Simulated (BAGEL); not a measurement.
# BN2H5 (SMILES NBN): HF/6-311+G(d,p) (density fitting with qzvpp-jkfit)

Aim: the electronic atomisation energy of BN2H5 at HF/6-311+G** (density fitting with qzvpp-jkfit), from 4 runs. 

The results are computed with BAGEL 1.2.2.

6 further runs of the same task are left out: 6 set aside as unsound or not needed.

## 1. The structure to begin with

BN2H5 has 8 atoms, charge 0, and is taken as a singlet. SMILES: `NBN`. The shape is that of a PBE0-D4/def2-TZVP optimisation.

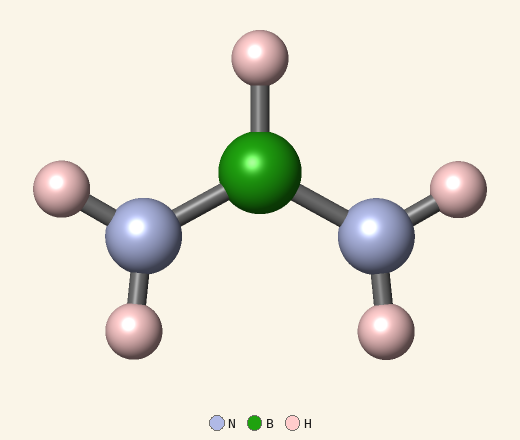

The structure, seen from a chosen angle (nitrogen light blue, boron green, hydrogen pink).

## 2. A single-point energy at HF/6-311+G(d,p) (density fitting with qzvpp-jkfit)

File calc.json:

```json
{ "bagel" : [

{
  "title" : "molecule",
  "basis" : "6-311+gss.json",
  "df_basis" : "qzvpp-jkfit",
  "angstrom" : "true",
  "geometry" : [
    { "atom" : "N", "xyz" : [      -0.971000,       0.516500,      -0.581100 ] },
    { "atom" : "B", "xyz" : [       0.194200,       0.386600,       0.200500 ] },
    { "atom" : "N", "xyz" : [       0.848200,      -0.845200,       0.401400 ] },
    { "atom" : "H", "xyz" : [      -1.426800,      -0.244500,      -1.053400 ] },
    { "atom" : "H", "xyz" : [      -1.423900,       1.400900,      -0.713700 ] },
    { "atom" : "H", "xyz" : [       0.649700,       1.368600,       0.718000 ] },
    { "atom" : "H", "xyz" : [       1.676700,      -0.919800,       0.960900 ] },
    { "atom" : "H", "xyz" : [       0.545000,      -1.720300,       0.011600 ] }
  ]
},

{
  "title" : "hf"
},

{
  "title" : "print",
  "file" : "orbitals.molden",
  "orbitals" : "true"
}

]}
```

The basis set 6-311+G** is read from a file made from the Basis Set Exchange's data (not shown).

Launch:

```bash
$ BAGEL_NUM_THREADS=1 BAGEL calc.json > calc.out
```

Output:

```text
* using 1 threads per process

  ===============================================================
  ===============================================================

  *** Geometry ***

  { "atom" : "N", "xyz" : [     -1.834924,      0.976044,     -1.098120 ] },
  { "atom" : "B", "xyz" : [      0.366985,      0.730568,      0.378890 ] },
  { "atom" : "N", "xyz" : [      1.602866,     -1.597197,      0.758536 ] },
  { "atom" : "H", "xyz" : [     -2.696261,     -0.462038,     -1.990638 ] },
  { "atom" : "H", "xyz" : [     -2.690781,      2.647317,     -1.348698 ] },
  { "atom" : "H", "xyz" : [      1.227755,      2.586279,      1.356823 ] },
  { "atom" : "H", "xyz" : [      3.168504,     -1.738170,      1.815838 ] },
  { "atom" : "H", "xyz" : [      1.029901,     -3.250896,      0.021921 ] },

  Number of auxiliary basis functions:      319

  Since a DF basis is specified, we compute 2- and 3-index integrals:
    o Being stored without compression. Storage requirement is 0.024 GB

  Number of basis functions:       96
  Number of electrons      :       24

    * METHOD: MOLECULE                             0.11

  *** RHF ***

  === Nuclear Repulsion ===
    68.8525948158

      * DIIS with orbital gradients will be used.

  === RHF iteration (6-311+gss.json) ===
      0       -136.23893305          0.03898045           0.03
      1       -136.50259161          0.02330331           0.03
      2       -136.62061965          0.00191328           0.03
      3       -136.62226270          0.00020655           0.03
      4       -136.62228454          0.00005210           0.03
      5       -136.62228576          0.00001315           0.03
      6       -136.62228585          0.00000337           0.03
      7       -136.62228586          0.00000085           0.03
      8       -136.62228586          0.00000024           0.03
      9       -136.62228586          0.00000007           0.03
     10       -136.62228586          0.00000003           0.03
     11       -136.62228586          0.00000001           0.03
    * SCF iteration converged.

    * Permanent dipole moment:
           (    0.182296,     0.392947,     0.206904) a.u.

    * METHOD: HF                                   0.41

    * METHOD: PRINT                                0.02

  ===============================================================
```

Wall time 0.8 s (1 thread of Intel Xeon Platinum 8488C (Sapphire Rapids), shared host); peak memory 0.087 GiB.

## 3. The B atom at the same level

File job.json:

```json
{ "bagel" : [

{
  "title" : "molecule",
  "basis" : "6-311+gss.json",
  "df_basis" : "qzvpp-jkfit",
  "angstrom" : true,
  "geometry" : [
    { "atom" : "B", "xyz" : [    0.000000,    0.000000,    0.000000 ] }
  ]
},
{ "title" : "uhf", "nopen" : 1 },
{ "title" : "print", "file" : "orbitals.molden", "orbitals" : true }

]}
```

The basis set 6-311+G** is read from a file made from the Basis Set Exchange's data (not shown).

Run the same way, it converges to -24.53035 Eh (log not shown).

## 4. The H atom

File input.json:

```json
{ "bagel" : [

{
  "title" : "molecule",
  "basis" : "6-311+gss.json",
  "df_basis" : "qzvpp-jkfit",
  "angstrom" : "true",
  "geometry" : [
    { "atom" : "H", "xyz" : [    0.000000,    0.000000,    0.000000 ] }
  ]
},
{
  "title" : "uhf",
  "nopen" : 1
},
{
  "title" : "print",
  "file" : "orbitals.molden",
  "orbitals" : "true"
}

]}
```

The basis set 6-311+G** is read from a file made from the Basis Set Exchange's data (not shown).

Run the same way, it converges to -0.49981 Eh (log not shown).

## 5. The N atom, same level

File calc.json:

```json
{ "bagel" : [

{
  "title" : "molecule",
  "basis" : "6-311+gss.json",
  "df_basis" : "qzvpp-jkfit",
  "angstrom" : true,
  "geometry" : [
    { "atom" : "N", "xyz" : [    0.000000,    0.000000,    0.000000 ] }
  ]
},
{
  "title" : "uhf",
  "nopen" : 3
},
{
  "title" : "print",
  "file" : "orbitals.molden",
  "orbitals" : true
}

]}
```

The basis set 6-311+G** is read from a file made from the Basis Set Exchange's data (not shown).

Launch:

```bash
$ BAGEL_NUM_THREADS=1 BAGEL calc.json > calc.out
```

Output:

```text
* using 1 threads per process

  ===============================================================
  ===============================================================

  *** Geometry ***

  { "atom" : "N", "xyz" : [      0.000000,      0.000000,      0.000000 ] },

  Number of auxiliary basis functions:       77

  Since a DF basis is specified, we compute 2- and 3-index integrals:
    o Being stored without compression. Storage requirement is 0.000 GB

  Number of basis functions:       22
  Number of electrons      :        7

    * METHOD: MOLECULE                             0.01

  *** Open-shell HF ***

  === Nuclear Repulsion ===
     0.0000000000

      * DIIS with orbital gradients will be used.

  === UHF iteration (6-311+gss.json) ===
      0        -54.37729832          0.02013145           0.00
      1        -54.39561673          0.00767780           0.00
      2        -54.39828122          0.00305014           0.00
      3        -54.39888051          0.00020332           0.00
      4        -54.39888871          0.00002668           0.00
      5        -54.39888884          0.00000543           0.00
      6        -54.39888885          0.00000076           0.00
      7        -54.39888885          0.00000005           0.00
      8        -54.39888885          0.00000000           0.00
    * SCF iteration converged.

    * S^2 (UHF) is 3.7577

    * Permanent dipole moment:
           (   -0.000000,     0.000000,    -0.000000) a.u.

    * METHOD: UHF                                  0.02

    * METHOD: PRINT                                0.00

  ===============================================================
```

It took 0.26 s on 1 thread of Intel Xeon Platinum 8488C (Sapphire Rapids), shared host.

## 6. Summary of results

At HF/6-311+G** (density fitting with qzvpp-jkfit):

| quantity | value |
| --- | --- |
| molecule: total energy | -136.62229 Eh |
| molecule: dipole moment | 1.22 D |
| molecule: HOMO energy | -10.29 eV |
| molecule: LUMO energy | 1.51 eV |
| molecule: HOMO–LUMO gap | 11.80 eV |
| B atom: total energy | -24.53035 Eh |
| B atom: dipole moment | 0.00 D |
| B atom: ⟨S²⟩ | 0.757 |
| H atom: total energy | -0.49981 Eh |
| H atom: dipole moment | 0.00 D |
| H atom: ⟨S²⟩ | 0.750 |
| N atom: total energy | -54.39889 Eh |
| N atom: dipole moment | 0.00 D |
| N atom: ⟨S²⟩ | 3.758 |
| electronic atomisation energy | 21.636 eV |

**Reading.** Taking the molecule apart into free atoms costs 21.64 eV (2088 kJ/mol), before zero-point energy and without spin-orbit coupling. Hartree–Fock lacks the correlation of the bonding pairs, which as a rule makes this value much too low; in minimal bases other errors can mask that.
